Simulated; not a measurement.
A series of calculations on C3H13AlSi

**1. Relaxation**

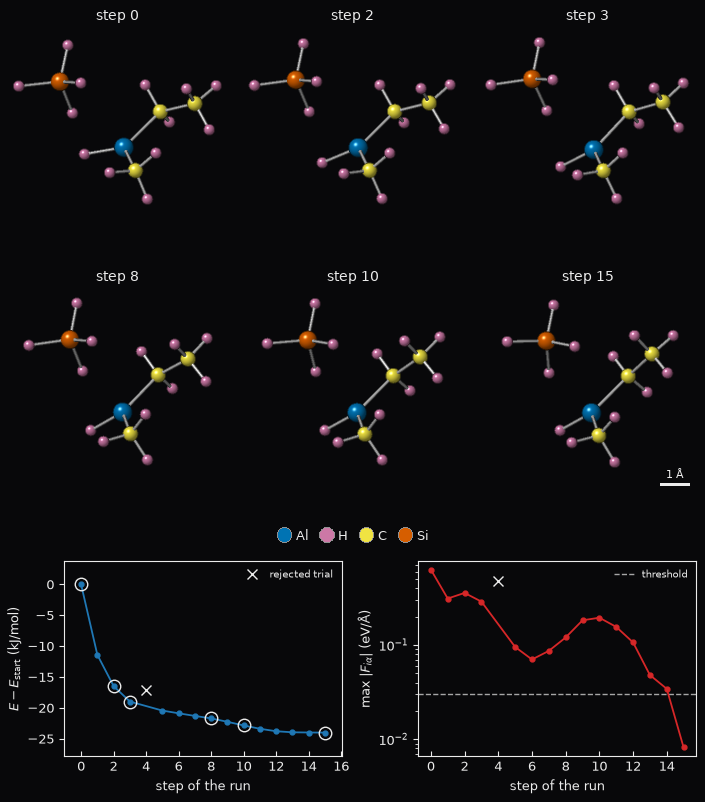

Frames of a relaxation of C3H13AlSi, marked on the history of the run. The picture is a ball-and-stick view, seen from a free direction.

The run was meant to prepare an end point of a later path (reaction) calculation, from a guessed geometry; whether the relaxed structure still is that end point isn't judged here.

Theory: RKS PBE-D4/6-31G* in the program. Settings: no spin polarisation; force threshold 0.03 eV/Å; at most 50 steps.

Describe the path.

Answer. The atom that moves furthest after the best rigid fit is an H atom (0.95 Å). By element the largest moves are H 0.95 Å, C 0.60 Å, Si 0.59 Å, Al 0.20 Å. Among the contacts that change: Al–Si 3.511 → 3.365 Å, Al–H 2.239 → 2.128 Å, Al–H 1.574 → 1.617 Å, H–Si 1.486 → 1.514 Å. Among the angles between lasting bonds that change: Al–C–H 114.2° → 110.3°, Al–C–H 110.2° → 106.4°, Al–C–C 113.5° → 116.5°. After 14 accepted moves (15 points after the start) the energy has fallen by 24.0 kJ/mol. The largest force component goes from 0.63 to 0.0082 eV/Å. The line search rejected the trial step at point 4 of the run, counted from 0. From step 0 to 2: an H atom moves most (0.39 Å), energy −16.5 kJ/mol. From step 2 to 3: an H atom moves most (0.20 Å), energy −2.51 kJ/mol. From step 3 to 8: an H atom moves most (0.37 Å), energy −2.73 kJ/mol. From step 8 to 10: an H atom moves most (0.26 Å), energy −1.14 kJ/mol. From step 10 to 15: an H atom moves most (0.31 Å), energy −1.16 kJ/mol.

| step | E − E(0), kJ/mol | largest force component, eV/Å | note |
| --- | --- | --- | --- |
| 0 | 0.00 | 0.6314 |  |
| 1 | -11.40 | 0.3116 |  |
| 2 | -16.46 | 0.3575 |  |
| 3 | -18.97 | 0.2889 |  |
| 4 | -17.09 | 0.4781 | rejected |
| 5 | -20.43 | 0.0955 |  |
| 6 | -20.87 | 0.0703 |  |
| 7 | -21.29 | 0.0867 |  |
| 8 | -21.70 | 0.1203 |  |
| 9 | -22.25 | 0.1830 |  |
| 10 | -22.84 | 0.1949 |  |
| 11 | -23.38 | 0.1558 |  |
| 12 | -23.78 | 0.1067 |  |
| 13 | -23.95 | 0.0480 |  |
| 14 | -23.98 | 0.0343 |  |
| 15 | -24.00 | 0.0082 |  |

**2. Relaxation**

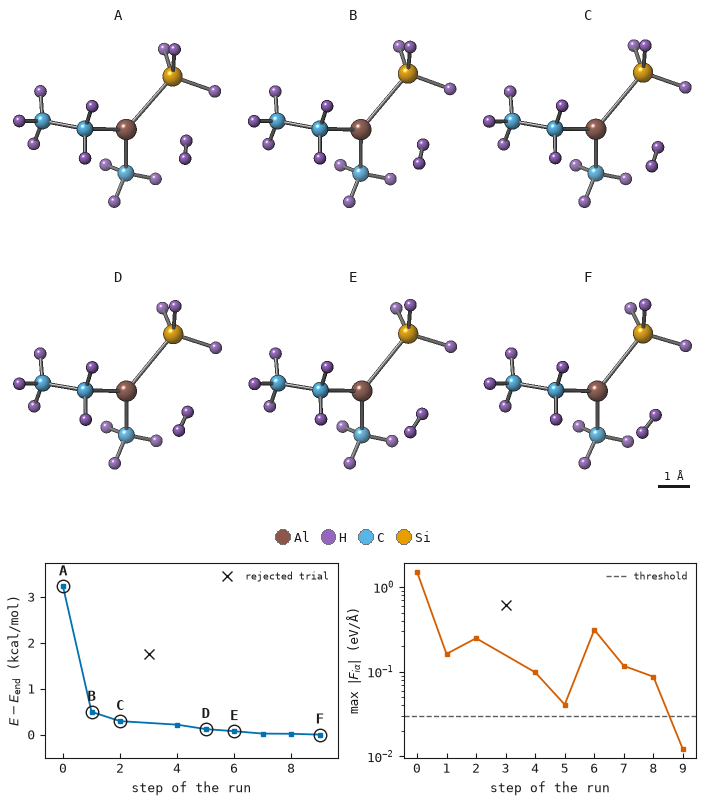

Frames of a relaxation of C₃H₁₃AlSi, marked on the history of the run. A ball-and-stick model, seen from a free direction.

The run was meant to prepare an end point of a later path (reaction) calculation, from a guessed geometry; whether the relaxed structure still is that end point isn't judged here.

Theory: RKS PBE-D4/6-31G*.

The input:
```yaml
crystal:
  periodic: [false, false, false]
  atoms:
    - { symbol: Al, position_ang: [0.13712, 0.761243, -0.407117] }
    - { symbol: H, position_ang: [-0.248217, -0.20593, 2.152016] }
    - { symbol: C, position_ang: [1.849337, -0.135923, -0.834435] }
    - { symbol: H, position_ang: [1.736411, -1.231235, -0.925411] }
    - { symbol: H, position_ang: [2.219765, 0.227705, -1.814193] }
    - { symbol: H, position_ang: [2.649891, 0.067012, -0.101564] }
    - { symbol: C, position_ang: [-1.568913, -0.01474, -1.072723] }
    - { symbol: H, position_ang: [-1.625833, -1.079504, -0.768941] }
    - { symbol: H, position_ang: [-2.441296, 0.481795, -0.608744] }
    - { symbol: C, position_ang: [-1.672215, 0.077801, -2.614226] }
    - { symbol: H, position_ang: [-2.613633, -0.366891, -2.992972] }
    - { symbol: H, position_ang: [-1.64926, 1.125297, -2.973441] }
    - { symbol: H, position_ang: [-0.840389, -0.455055, -3.111305] }
    - { symbol: Si, position_ang: [0.175875, 2.82233, 0.734284] }
    - { symbol: H, position_ang: [1.044471, 2.777243, 1.970961] }
    - { symbol: H, position_ang: [0.722701, 3.973823, -0.080075] }
    - { symbol: H, position_ang: [-1.187793, 3.269597, 1.209773] }
    - { symbol: H, position_ang: [-0.11992, 0.475632, 1.969514] }
basis:
  gaussian: { orbitals: "6-31G*" }
hamiltonian:
  xc: pbe
  dispersion: d4
relax:
  f_tol: 0.03
  max_steps: 50
output:
  orbitals: {}
```

Run as
```bash
dft run input.yaml --threads 4 --pin off --max-ram 5120MiB --backend cpu --events-out ev --progress --plain --runs-dir out
```

**Describe the path.**

The largest move after the best rigid fit is that of H2, 0.58 Å. Largest moves by element: H 0.58 Å, Si 0.18 Å, C 0.07 Å, Al 0.05 Å. Some distances before and after: Al1–Si14 2.356 → 2.477 Å, H2–H18 0.717 → 0.756 Å. Among the angles between lasting bonds that change: Al1–Si14–H16 114.3° → 111.8°. The energy falls by 3.23 kcal/mol in 8 accepted moves (9 points after the start). Largest force component: 1.5 eV/Å at the start, 0.012 eV/Å at the end. The line search rejected the trial step at point 3 of the run, counted from 0. From step 0 to 1: H2 moves most (0.19 Å), energy −2.73 kcal/mol. From step 1 to 2: H2 moves most (0.12 Å), energy −0.20 kcal/mol. From step 2 to 5: H2 moves most (0.13 Å), energy −0.17 kcal/mol. From step 5 to 6: H2 moves most (0.14 Å), energy −0.05 kcal/mol. From step 6 to 9: H2 moves most (0.12 Å), energy −0.07 kcal/mol.

| step | E − E(0), kcal/mol | largest force component, eV/Å | note |
| --- | --- | --- | --- |
| 0 | 0.00 | 1.5210 |  |
| 1 | -2.73 | 0.1622 |  |
| 2 | -2.94 | 0.2489 |  |
| 3 | -1.47 | 0.6210 | rejected |
| 4 | -3.01 | 0.0985 |  |
| 5 | -3.11 | 0.0410 |  |
| 6 | -3.15 | 0.3128 |  |
| 7 | -3.21 | 0.1172 |  |
| 8 | -3.21 | 0.0873 |  |
| 9 | -3.23 | 0.0121 |  |

Limits of the set-up: the start holds two separate molecules, 2.4 Å apart at their closest, whose relative position is a soft coordinate.

**3. Path**

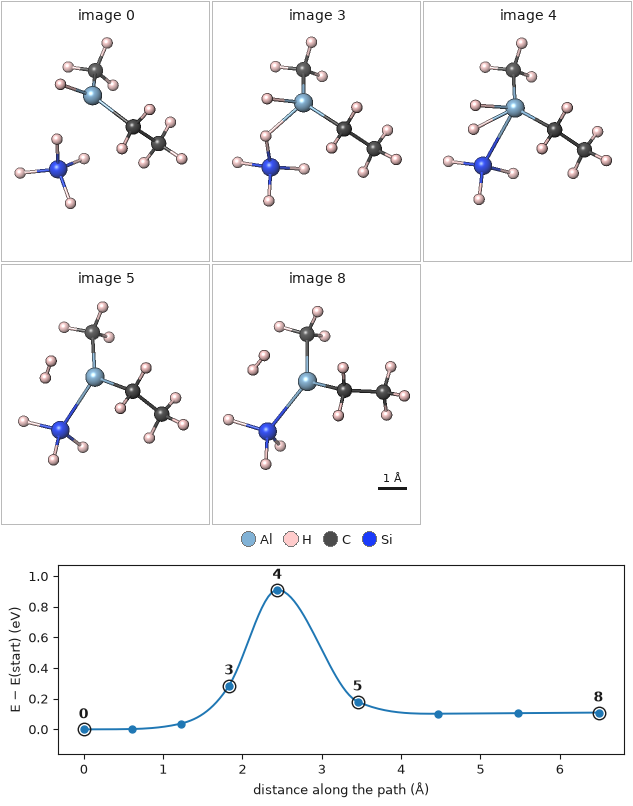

A search for the minimum-energy path of C₃H₁₃AlSi by the nudged elastic band. Images are numbered from 0 (start) to 8 (end). A ball-and-stick model, seen at a tilt.

These are results of RKS PBE-D4/6-31G* in the program, not measurements. Settings: 7 movable images; climbing image; force threshold 0.03 eV/Å; iteration limit 60; starting path through a guess of the saddle point.

### Describe the mechanism and the energy profile.

The highest point, image 4, lies 0.91 eV above the start and 0.80 eV above the end; the end is at +0.11 eV relative to the start. Breaking: Al–H (1.62 → 2.58 Å), H–Si (1.51 → 3.25 Å). Forming: Al–Si (3.37 → 2.48 Å), H–H (2.55 → 0.76 Å). The band converged in 21 iterations, with a climbing image at the top. At the top, the vibrational analysis gives one imaginary mode (1010i cm⁻¹), as a transition state must have.

Cost: 4.2 min on 4 threads of Arm Neoverse V1, on a shared host, peak memory 0.18 GiB.
